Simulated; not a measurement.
# Monolayer CrIBr (1T type, a generated structure): simulated STM

Aim: relax monolayer CrIBr (1T type, a generated structure), then simulate its STM images at several biases.

Computed with an electronic-structure code (DFT PBE+D3(BJ), scalar-relativistic, plane waves, PAW, unless a step's input says otherwise).

### 1 The starting structure

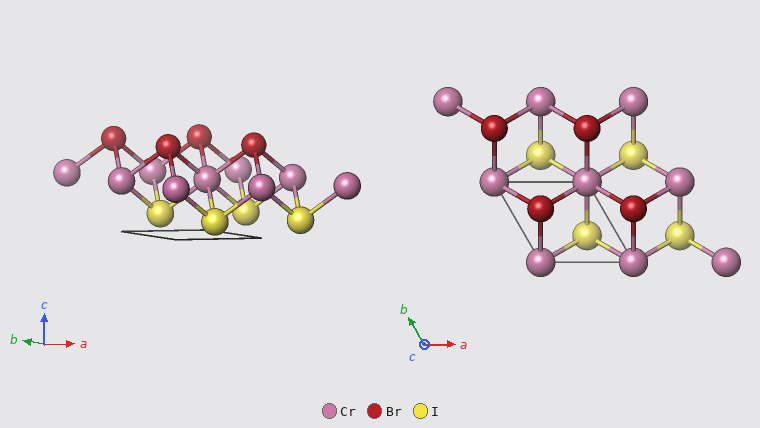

The starting structure, seen from the side (left, normal up) and from above (right) (chromium pink, bromine red, iodine yellow; 2×2 surface cells, with atoms on the cell's edges repeated; the outline under the slab is one cell, and the vacuum is left out).

As a file:

```cif
data_structure
_symmetry_space_group_name_H-M 'P 1'
_symmetry_Int_Tables_number 1
_cell_length_a 3.6590
_cell_length_b 3.6590
_cell_length_c 23.1034
_cell_angle_alpha 90.000
_cell_angle_beta 90.000
_cell_angle_gamma 120.000
_cell_volume 267.88
loop_
_atom_site_label
_atom_site_type_symbol
_atom_site_fract_x
_atom_site_fract_y
_atom_site_fract_z
_atom_site_occupancy
Cr1 Cr 0.00000 0.00000 0.50000 1
Br1 Br 0.33333 0.66667 0.56716 1
I1 I 0.66667 0.33333 0.43284 1
```

Free-standing sheet.

### 2 Relaxing the sheet and its cell in the plane

The input, input.yaml:

```yaml
crystal:
  lattice:
    - [3.65901744, 0.0, 0.0]
    - [-1.82950872, 3.16880206, 0.0]
    - [0.0, 0.0, 23.1034362841]
  atoms:
    - { symbol: Cr, position: [0.0, 0.0, 0.5], spin: 3.0 }
    - { symbol: Br, position: [0.33333333, 0.66666667, 0.5671639544] }
    - { symbol: I, position: [0.66666667, 0.33333333, 0.4328360456] }
basis:
  ecutwfc: 420.0
  fft_grid_basis: typed
kpoints:
  mp_grid: { grid: [12, 12, 1] }
hamiltonian:
  xc: pbe
  dispersion: d3bj
  pseudopotentials: { kind: paw }
scf:
  occupations: { method: gaussian, width: 0.05 }
output:
  forces: true
  eigenvalues: true
  populations: true
  stress: true
efield:
  axis: 3
  dipole_correction: true
  ramp_width: 0.04
magnetization:
  spin_polarized: true
relax:
  adjacent_minimum: "off"
  f_tol: 0.02
  max_steps: 60
  cell: { fix: [c, alpha, beta], stress_tol: 0.05 }
```

Run with:

```console
dft run input.yaml --threads 1 --pin off --max-ram 2211MiB --backend cpu --events-out ev --progress --plain --runs-dir out
```

The program printed (excerpt; [...] marks lines left out):

```text
Warning: RAYON_NUM_THREADS=1 ignored (pool sized by the plan → 1); use --threads N
[...]
Pseudopotentials: kind: paw
Pseudopotential: Cr, paw, valence charge 14, recommended cutoff 420 eV (normal), Cr.paw
Pseudopotential: Br, paw, valence charge 7, recommended cutoff 420 eV (normal), Br.paw
Pseudopotential: I, paw, valence charge 17, recommended cutoff 420 eV (normal), I.paw
Functional definition: PBE
[...]
Crystal: 3 atoms, lattice volume = 267.877 Å³
Basis set: ecut = 420 eV, 5177 PW (Γ), exchange–correlation on 50×50×320 points (8 copies of the dense FFT grid, shifted against one another)
Bands: 25, of which v1, the nominal top of the filled ones, is band 19 counted from 1 (18 counted from 0)
Symmetry: 6 space group operations
k-points: 19 of 144 (time reversal used)
[...]
Starting moments: Σ|m| = 3 μB on 1 of 3 sites
[...]
SCF iter   1: F=—  HF=-13675.891087 eV  |F-HF|=—  |Δ(HF+E_count)|=         —  Δρ=1.68e-2 (↑1.34e-2 ↓1.68e-2)  dr2=2.25e0  dr2_m=9.25e-2  M=3.081 μB ∫|m|=3.121 μB  β_m=1.00  ethr=3.10e-3  p=-0.000 e·Å  D=-1.80e-6 V/Å  ΔV_dip=0.00 eV  dr2_dipole=3.23e-2  V_vac-E_F(+/−)=3.92/3.92 eV  [...]
spin=Collinear: LDOS preconditioning applied to the charge; magnetization (m = ρ↑ − ρ↓) channel mixes plain (no charge-response kernel on spin).
[...]
Work function:   Φ+ = 4.5116 eV   Φ− = 4.1622 eV
Levels:          The Fermi level and band energies are counted from a zero that moves with the ramp; work functions are not
[...]
--- Forces (eV/Å), atoms counted from 1 ---
  atom   1  Cr     0.00000000    -0.00000000    -0.00036799
  atom   2  Br     0.00000000     0.00000000     0.00155356
  atom   3  I      0.00000000    -0.00000000    -0.00118631
[...]
--- Stress (GPa, compression-positive) ---
        0.026073       0.000000      -0.000000
        0.000000       0.026073      -0.000000
       -0.000000      -0.000000       0.000787
  P = ⅓ Tr σ = 0.0176 GPa (0.176 kbar)
--- Band table (eV; the first three rows and the last of 38) ---
[... band rows left out ...]
[...]
--- Relaxed structure (5 steps of the walk, 5 accepted, 1 SCFs on fresh bases) ---
  F+E_penalty+E_count = -13675.88654458 eV   max|allowed force component| = 1.554e-3 eV/Å   (the final SCF, on the basis selected at the relaxed cell)
  cell:  # Å, volume = 302.8805 Å³
    - [3.8907385356629294, 8.575403102924246e-18, -6.4556609658283355e-83]
    - [-1.9453692678314647, 3.3694784113671634, -3.686488032108194e-82]
    - [-4.076174933454019e-82, -2.9231216484117746e-81, 23.1034362841]
  atoms:
    - { symbol: Cr, position: [2.803058874320354e-18, -2.7772103538775968e-33, 0.5039986177560509] }
    - { symbol: Br, position: [0.33333333333333337, 0.6666666666666667, 0.565613414314204] }
    - { symbol: I, position: [0.6666666666666667, 0.33333333333333337, 0.43038796792974554] }
--- Löwdin populations: 3 sites ---
  site symbol       q [e]    m [muB]
     0     Cr     13.3488     3.9513
     1     Br      7.3021     0.0299
     2      I     17.1853    -0.0376
  spilling = 0.004311 (of n_electrons = 38.000000)
```

It took 6.7 min on 1 thread of Arm Neoverse N1, shared host; peak memory 0.65 GiB.

Relaxation path:

```
step  energy from step 1 (eV/cell)  largest force component (eV/Å)
   1                        0.0000                          1.6698
   2                       -0.2754                          0.6448
   3                       -0.3347                          0.2348
   4                       -0.3382                          0.0696
   5                       -0.3385                          0.0016
   6                       -0.3419                          0.0016
```

Step 1 is the start. Step 6 repeats the geometry before it on a plane-wave basis chosen anew for that cell, so its energy need not be comparable with the rows above.

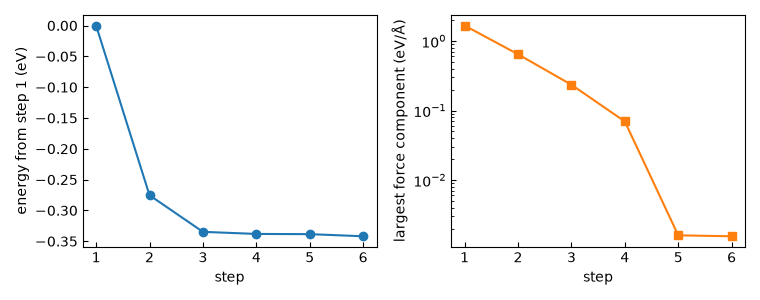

Energy and largest force along the relaxation.

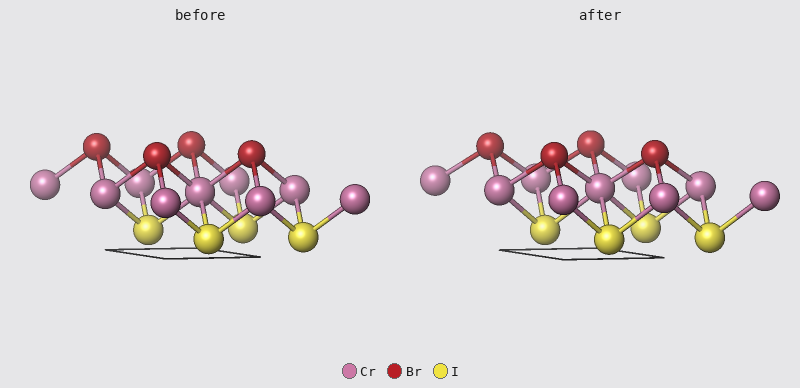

The structure before (left) and after (right) the relaxation, drawn at the same scale.

|  | before | after | change |
| --- | --- | --- | --- |
| a (Å) | 3.659 | 3.891 | +6.3 % |
| b (Å) | 3.659 | 3.891 | +6.3 % |
| γ (°) | 120.00 | 120.00 | +0.0 % |
| thickness between outer atoms (Å) | 3.103 | 3.124 | +0.7 % |

The cell repeats along c, and a dipole correction in the vacuum removes the field between the copies.

Read from this run: work function 4.51 eV (top face), 4.16 eV (bottom face); dipole along +c -0.025 e·Å per cell.

### 3 The cell for the images

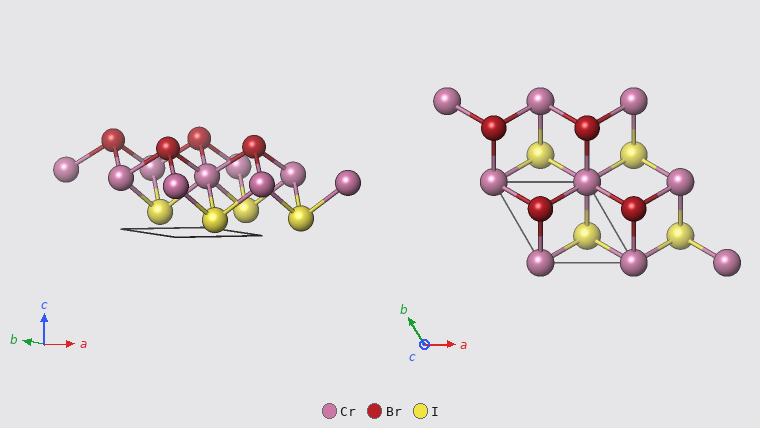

Clean surface before relaxation, seen from the side (left, normal up) and from above (right); chromium pink, bromine red, iodine yellow. 2×2 surface cells are drawn, with atoms on the cell's edges repeated; the outline under the slab is one cell, and the vacuum is left out.

### 4 Relaxing the atoms

The input, input.yaml:

```yaml
crystal:
  lattice:
    - [3.8907385357, 0.0, 0.0]
    - [-1.9453692678, 3.3694784114, 0.0]
    - [0.0, 0.0, 23.1241724845]
  atoms:
    - { symbol: Cr, position: [0.0, 0.0, 0.5059925481], spin: 3.93 }
    - { symbol: Br, position: [0.3333333333, 0.6666666667, 0.5675520927] }
    - { symbol: I, position: [0.6666666667, 0.3333333333, 0.4324479073] }
basis:
  ecutwfc: 420.0
  fft_grid_basis: typed
kpoints:
  mp_grid: { grid: [9, 9, 1] }
hamiltonian:
  xc: pbe
  dispersion: d3bj
  pseudopotentials: { kind: paw }
scf:
  occupations: { method: gaussian, width: 0.05 }
output:
  forces: true
  eigenvalues: true
  populations: true
efield:
  axis: 3
  dipole_correction: true
  ramp_width: 0.04
magnetization:
  spin_polarized: true
relax:
  adjacent_minimum: "off"
  f_tol: 0.04
  max_steps: 40
```

Run with:

```console
dft run input.yaml --threads 1 --pin off --max-ram 2211MiB --backend cpu --events-out ev --progress --plain --runs-dir out
```

The program printed:

```text
Warning: RAYON_NUM_THREADS=1 ignored (pool sized by the plan → 1); use --threads N
Engine: dft, aarch64-unknown-linux-gnu
[... 5 set-up lines as earlier in the session ...]
  parameter kappa = 0.804
  parameter beta = 0.06672455060314922
  exchange = pbe_x(kappa = kappa, mu = beta*pi^2/3)
  correlation = pbe_c(beta = beta)
Crystal: 3 atoms, lattice volume = 303.152 Å³
Basis set: ecut = 420 eV, 6005 PW (Γ), exchange–correlation on 54×54×320 points (8 copies of the dense FFT grid, shifted against one another)
Bands: 26, of which v1, the nominal top of the filled ones, is band 19 counted from 1 (18 counted from 0)
[... 1 set-up line as earlier in the session ...]
k-points: 12 of 81 (time reversal used)
Non-local potential: Cr, projectors of the file, l = 0: 3, l = 1: 2, l = 2: 3, l = 3: 1
Non-local potential: Br, projectors of the file, l = 0: 2, l = 1: 2, l = 2: 2
Non-local potential: I, projectors of the file, l = 0: 2, l = 1: 2, l = 2: 2, l = 3: 2
PAW form: soft (Blöchl's): semilocal exchange-correlation on the pseudo side does not see the compensation charge
PAW one-centre angular grid: Cr, 590 points (default); XC on 64 Gauss nodes
PAW one-centre angular grid: Br, 110 points (default); XC on 64 Gauss nodes
PAW one-centre angular grid: I, 590 points (default); XC on 64 Gauss nodes
Initial density: superposition of atomic densities (neutral atoms: chi_scale 0, normalization atom)
Starting moments: Σ|m| = 3.93 μB on 1 of 3 sites
Initial wavefunctions: pseudopotential atomic-orbital guess
Functional: x = pbe(κ = 0.804, μ = 0.2195149727645171), c = pbe(β = 0.06672455060314922)
SCF iter   1: F=—  HF=-13676.060465 eV  |F-HF|=—  |Δ(HF+E_count)|=         —  Δρ=1.33e-2 (↑1.00e-2 ↓1.33e-2)  dr2=1.87e0  dr2_m=6.07e-2  M=4.000 μB ∫|m|=4.033 μB  β_m=1.00  ethr=3.10e-3  p=-0.000 e·Å  D=-1.84e-6 V/Å  ΔV_dip=0.00 eV  dr2_dipole=2.09e-3  V_vac-E_F(+/−)=4.30/4.30 eV  ⟨swp⟩=12.2  Hψ=4191  notcnv=0
Mixer restart at iter 1: flushing history
efield: sawtooth ramp at fractional position 0.9800 (placed from the atoms, in the widest stretch of the axis that holds none; the zero of the levels goes with the place), width 0.0400; the density the first Hamiltonian is built on has a dipole p = -0.000 e·Å; the dipole correction subtracts the counter field D = -1.84e-6 V/Å, which shifts the + side's vacuum level by +0.00 eV against the − side's; the planar-averaged density in the ramp window peaks in size at 6.8e-6 e/Å³
preconditioner: auto → LDOS  [metal: Δε(μ)=0.017 eV  Ē_g=9.377 eV  σ=0.050 eV  W_gap=0.19  n_scr=32 (ndim 8)  ℏωp=9.5 eV  f_vac=0.700  D(μ)=3.94/eV (n_scr^D=10)]
spin=Collinear: LDOS preconditioning applied to the charge; magnetization (m = ρ↑ − ρ↓) channel mixes plain (no charge-response kernel on spin).
SCF iter   2: F=—  HF=-13675.919912 eV  |F-HF|=—  |Δ(HF+E_count)|=   1.41e-1  Δρ=8.80e-3 (↑6.62e-3 ↓8.80e-3)  dr2=1.00e0  dr2_m=5.64e-3  M=4.000 μB ∫|m|=4.057 μB  β_m=0.52  ethr=3.10e-3  p=-0.003 e·Å  D=-1.88e-3 V/Å  ΔV_dip=0.04 eV  dr2_dipole=1.51e-3  V_vac-E_F(+/−)=4.27/4.23 eV  ⟨swp⟩=2.0  Hψ=960  notcnv=0  defer=45
density mixer auto → msr1: a metal under ldos (density of states about μ 0.82 of a free-electron gas's, 32 screened modes)
SCF iter   3: F=—  HF=-13675.806003 eV  |F-HF|=—  |Δ(HF+E_count)|=   1.14e-1  Δρ=4.00e-3 (↑2.51e-3 ↓4.00e-3)  dr2=5.84e-2  dr2_m=2.30e-2  M=4.000 μB ∫|m|=4.110 μB  β_m=0.76  ethr=2.64e-3  p=-0.014 e·Å  D=-8.21e-3 V/Å  ΔV_dip=0.19 eV  dr2_dipole=4.68e-4  V_vac-E_F(+/−)=4.37/4.18 eV  ⟨swp⟩=3.0  Hψ=1084  notcnv=0  defer=45
SCF iter   4: F=—  HF=-13675.886079 eV  |F-HF|=—  |Δ(HF+E_count)|=         —  Δρ=8.17e-4 (↑8.11e-4 ↓8.17e-4)  dr2=2.97e-3  dr2_m=1.47e-3  M=4.000 μB ∫|m|=4.125 μB  β_m=0.76  ethr=1.54e-4  p=-0.021 e·Å  D=-1.26e-2 V/Å  ΔV_dip=0.29 eV  dr2_dipole=2.60e-4  V_vac-E_F(+/−)=4.55/4.26 eV  ⟨swp⟩=3.2  Hψ=1425  notcnv=0  defer=44
SCF iter   5: F=—  HF=-13675.886911 eV  |F-HF|=—  |Δ(HF+E_count)|=   8.32e-4  Δρ=5.40e-4 (↑5.40e-4 ↓1.63e-4)  dr2=9.99e-4  dr2_m=2.76e-4  M=4.000 μB ∫|m|=4.125 μB  β_m=0.84  ethr=7.81e-6  p=-0.023 e·Å  D=-1.39e-2 V/Å  ΔV_dip=0.32 eV  dr2_dipole=8.51e-5  V_vac-E_F(+/−)=4.54/4.22 eV  ⟨swp⟩=2.2  Hψ=1198  notcnv=0  defer=45
SCF iter   6: F=—  HF=-13675.886759 eV  |F-HF|=—  |Δ(HF+E_count)|=   1.53e-4  Δρ=1.49e-4 (↑1.49e-4 ↓8.56e-5)  dr2=1.59e-4  dr2_m=8.20e-6  M=4.000 μB ∫|m|=4.121 μB  β_m=0.74  ethr=2.63e-6  p=-0.024 e·Å  D=-1.46e-2 V/Å  ΔV_dip=0.34 eV  dr2_dipole=9.44e-6  V_vac-E_F(+/−)=4.54/4.20 eV  ⟨swp⟩=2.0  Hψ=1153  notcnv=0  defer=46
SCF iter   7: F=—  HF=-13675.886709 eV  |F-HF|=—  |Δ(HF+E_count)|=   4.97e-5  Δρ=2.61e-5 (↑1.72e-5 ↓2.61e-5)  dr2=4.00e-5  dr2_m=1.15e-7  M=4.000 μB ∫|m|=4.122 μB  β_m=0.87  ethr=4.19e-7  p=-0.025 e·Å  D=-1.46e-2 V/Å  ΔV_dip=0.34 eV  dr2_dipole=8.61e-6  V_vac-E_F(+/−)=4.54/4.20 eV  ⟨swp⟩=2.0  Hψ=1057  notcnv=0  defer=46
SCF iter   8: F=-13675.886703 eV  HF=-13675.886708 eV  |F-HF|=5.01e-6  |Δ(HF+E_count)|=   4.19e-7  Δρ=1.49e-5 (↑1.49e-5 ↓1.45e-5)  dr2=6.03e-6  dr2_m=2.86e-8  M=4.000 μB ∫|m|=4.121 μB  ethr=1.05e-7  p=-0.025 e·Å  D=-1.50e-2 V/Å  ΔV_dip=0.35 eV  dr2_dipole=1.95e-7  V_vac-E_F(+/−)=4.54/4.20 eV  ⟨swp⟩=12.4  Hψ=3231  notcnv=0
SCF 1 converged in 8 iterations: F = -13675.886703 eV  dr2 = 6.03e-6
relax step   1: F+E_penalty+E_count = -13675.88670348 eV  Δ(F+E_penalty+E_count) = +0.000e0 eV  max|allowed force component| = 4.250e-3 eV/Å  Δτ_max = 0.0000 Å  (8 SCF iters, dr2 threshold 4.00e-5 eV, accepted)
Initial density: handed on by an earlier stage of this run
Starting moments: Σ|m| = 3.93 μB on 1 of 3 sites; this step starts from the density that it was given
Initial wavefunctions: those handed on with the density
iter 1 solved again at ethr=1.60e-8 eV; its pass at ethr=3.10e-3 eV (dr2=6.06e-6 eV) is discarded
SCF iter   1: F=—  HF=-13675.886709 eV  |F-HF|=—  |Δ(HF+E_count)|=         —  Δρ=1.48e-5 (↑1.48e-5 ↓1.45e-5)  dr2=6.06e-6  dr2_m=2.94e-8  M=4.000 μB ∫|m|=4.121 μB  β_m=1.00  ethr=1.60e-8  p=-0.025 e·Å  D=-1.50e-2 V/Å  ΔV_dip=0.35 eV  dr2_dipole=1.98e-7  V_vac-E_F(+/−)=4.54/4.20 eV  ⟨swp⟩=1.0  Hψ=1824  notcnv=0
efield: sawtooth ramp at fractional position 0.9800 (handed on by an earlier solve), width 0.0400; the density the first Hamiltonian is built on has a dipole p = -0.025 e·Å; the dipole correction subtracts the counter field D = -1.50e-2 V/Å, which shifts the + side's vacuum level by +0.35 eV against the − side's; the planar-averaged density in the ramp window peaks in size at 6.6e-6 e/Å³
preconditioner: auto → Resta (q_TF=auto, 1.930 Å⁻¹)  ε∞=2.1  [insulator: Δε(μ)=0.053 eV  Ē_g=9.168 eV  σ=0.050 eV  W_gap=0.53  n_scr=32 (ndim 8)  ℏωp=9.5 eV  f_vac=0.705  D(μ)=3.04/eV (n_scr^D=8)  ε∞_Penn≈2.1  vacuum switching on, ρ_ref=6.1e-3 e/Å³]
spin=Collinear: Resta preconditioning applied to the charge; magnetization (m = ρ↑ − ρ↓) channel mixes plain (no charge-response kernel on spin).
SCF iter   2: F=—  HF=-13675.886707 eV  |F-HF|=—  |Δ(HF+E_count)|=   1.38e-6  Δρ=8.30e-6 (↑8.06e-6 ↓8.30e-6)  dr2=1.47e-6  dr2_m=3.11e-9  M=4.000 μB ∫|m|=4.121 μB  β_m=1.00  ethr=1.60e-8  p=-0.025 e·Å  D=-1.51e-2 V/Å  ΔV_dip=0.35 eV  dr2_dipole=1.24e-9  V_vac-E_F(+/−)=4.54/4.20 eV  ⟨swp⟩=1.5  Hψ=662  notcnv=0  κ⁻¹=1.0e0(r=1)
density mixer auto → broyden: gapped, with many states about μ (density of states about μ 0.78 of a free-electron gas's, 32 screened modes)
SCF iter   3: F=—  HF=-13675.886707 eV  |F-HF|=—  |Δ(HF+E_count)|=   3.14e-7  Δρ=3.15e-6 (↑2.94e-6 ↓3.15e-6)  dr2=1.94e-7  dr2_m=1.28e-9  M=4.000 μB ∫|m|=4.121 μB  β_m=1.00  ethr=3.86e-9  p=-0.025 e·Å  D=-1.51e-2 V/Å  ΔV_dip=0.35 eV  dr2_dipole=1.86e-10  V_vac-E_F(+/−)=4.54/4.20 eV  ⟨swp⟩=2.1  Hψ=835  notcnv=0  κ⁻¹=1.2e-1(r=2)
SCF iter   4: F=-13675.886707 eV  HF=-13675.886707 eV  |F-HF|=1.87e-8  |Δ(HF+E_count)|=   4.75e-8  Δρ=1.69e-6 (↑1.69e-6 ↓1.42e-6)  dr2=3.60e-8  dr2_m=3.07e-10  M=4.000 μB ∫|m|=4.121 μB  ethr=2.63e-10  p=-0.025 e·Å  D=-1.51e-2 V/Å  ΔV_dip=0.35 eV  dr2_dipole=1.80e-14  V_vac-E_F(+/−)=4.54/4.20 eV  ⟨swp⟩=5.8  Hψ=2581  notcnv=0
SCF 2 converged in 4 iterations: F = -13675.886707 eV  dr2 = 3.60e-8
relax step   2: F+E_penalty+E_count = -13675.88670688 eV  Δ(F+E_penalty+E_count) = -3.396e-6 eV  max|allowed force component| = 3.821e-3 eV/Å  Δτ_max = 0.0000 Å  (4 SCF iters, accepted)
SCF converged after 4 iterations
Stability not checked: this state was not tested for a lower state beside it, because the mixer in use, unlike msr1, does not test its closes by its own steps (another_mixer; see scf.mixing.algorithm and scf.lower_state_search)
Magnetization: 4.0000 μB (21.0000 up, 17.0000 down)
Absolute magnetization: 4.1237 μB (∫|ρ↑−ρ↓|, with the PAW one-centre terms)
Spin contamination: 0.0645 ħ² per cell (⟨S²⟩ above its minimum at these occupations)
Per-site moments (μB) at R_I (Å): [(3.5759432983111887, 1.0969971631948943), (0.000450842926366771, 1.0969971631948943), (-0.039210762507951157, 1.1622102166576154)]
Free energy (F): -13675.886707 eV
Harris-Foulkes:  -13675.886707 eV  (|F-HF|=1.87e-8)
Internal energy: -13675.882907 eV  (E = F + TS)
E sigma→0 (E₀):  -13675.884807 eV
Entropy (-TS):   -0.003799 eV (-1.266 meV/atom)
Fermi energy:    -0.951931 eV
Dipole field:    D = -0.015059 V/Å  (p = -0.025229 e·Å, saw-weighted, corrected)
Work function:   Φ+ = 4.5433 eV   Φ− = 4.1951 eV
Levels:          The Fermi level and band energies are counted from a zero that moves with the ramp; work functions are not
--- Per-component energies (eV) ---
  E_band       = -1005.920619
  E_kinetic    = 663.628520
  E_local      = -28885.671585  (includes V_loc(G=0)·N_el)
  E_nonlocal   = 65.904544
  E_hartree    = 14116.273873
  E_xc         = -529.460239
  E_vxc        = -406.565302  (∫ρ·V_xc dr)
  E_paw        = -8263.676576  (= ΣΔE_a)
  E_vpaw       = -675.571958  (= ΣTr[D̂ρ^β])
  E_aug_tail   = 0.000364  (compensation charges beyond the density's cutoff)
  E_efield     = 0.000190  (sawtooth field / dipole correction)
  E_vefield    = -0.205639  (∫n·V_field dr)
  E_ewald      = 9157.922366
  E_disp       = -0.804364  (pairwise vdW)
  E_smearing   = -0.003799  (= −TS)
  E_closure    = 0.000000  (closes the sum)
  Σ components = -13675.886707   (vs F -13675.886707, Δ=0.00e0)
--- Forces (eV/Å), atoms counted from 1 ---
  atom   1  Cr     0.00000000    -0.00000000    -0.00056300
  atom   2  Br     0.00000000     0.00000000     0.00383222
  atom   3  I     -0.00000000     0.00000000    -0.00323471
  max |Σ_I F_I| component: 3.45e-5 eV/Å
--- Band table (eV; the first three rows and the last of 24) ---
  k-point 0 ↑: bands = ["-74.0188", "-46.7744", "-46.7744", "-46.7727", "-46.7672", "-46.7672", "-45.4176", "-45.4038", "-45.4038", "-17.2073", "-14.9784", "-6.6727", "-5.0770", "-5.0770", "-4.0953", "-3.0557", "-3.0557", "-2.7580", "-2.7580", "-2.4909", "-0.6470", "-0.6470", "1.4323", "2.6362", "3.0587", "3.3639"]
  k-point 1 ↑: bands = ["-74.0187", "-46.7745", "-46.7744", "-46.7725", "-46.7672", "-46.7670", "-45.4174", "-45.4048", "-45.4040", "-17.1655", "-14.9113", "-6.5841", "-5.3440", "-5.0762", "-4.0013", "-3.7518", "-3.3796", "-2.7021", "-2.5089", "-2.2962", "-0.9782", "-0.7165", "1.8640", "2.9623", "3.3919", "3.5901"]
  k-point 2 ↑: bands = ["-74.0186", "-46.7748", "-46.7744", "-46.7722", "-46.7672", "-46.7663", "-45.4166", "-45.4071", "-45.4045", "-17.0579", "-14.7288", "-6.4038", "-5.8052", "-5.0841", "-4.8753", "-3.9178", "-3.7690", "-2.7620", "-2.3385", "-2.1969", "-1.2397", "-0.8094", "2.6751", "3.0782", "3.6296", "4.0061"]
  k-point 11 ↓: bands = ["-70.2633", "-46.7815", "-46.7813", "-46.7813", "-46.7715", "-46.7713", "-41.7225", "-41.7033", "-41.7031", "-16.7802", "-14.2156", "-6.1790", "-5.9787", "-5.8180", "-5.1497", "-4.5816", "-4.2893", "0.8523", "0.9658", "1.0973", "1.2294", "1.6069", "3.7109", "4.6031", "5.1498", "6.1504"]
--- Relaxed structure (2 steps of the walk, 2 accepted, 0 SCFs on fresh bases) ---
  F+E_penalty+E_count = -13675.88670688 eV   max|allowed force component| = 3.821e-3 eV/Å
  atoms:
    - { symbol: Cr, position: [0.0, 0.0, 0.5059925481] }
    - { symbol: Br, position: [0.3333333333333333, 0.6666666666666666, 0.5675520927] }
    - { symbol: I, position: [0.6666666666666665, 0.3333333333333333, 0.4324479073] }
--- Löwdin populations: 3 sites ---
  site symbol       q [e]    m [muB]
     0     Cr     13.3488     3.9509
     1     Br      7.3022     0.0302
     2      I     17.1850    -0.0376
  spilling = 0.004315 (of n_electrons = 38.000000)
```

It took 69 s on 1 thread of Arm Neoverse N1, shared host; peak memory 0.57 GiB.

Step by step:

| step | E - E(step 1) (eV/cell) | largest force component (eV/Å) |
| --- | --- | --- |
| 1 | 0.0000 | 0.0043 |
| 2 | 0.0000 | 0.0038 |

Step 1 is the start.

Read from this run: work function 4.54 eV (top face), 4.20 eV (bottom face); dipole along +c -0.025 e·Å per cell.

(Continued in part 2 of 2.)
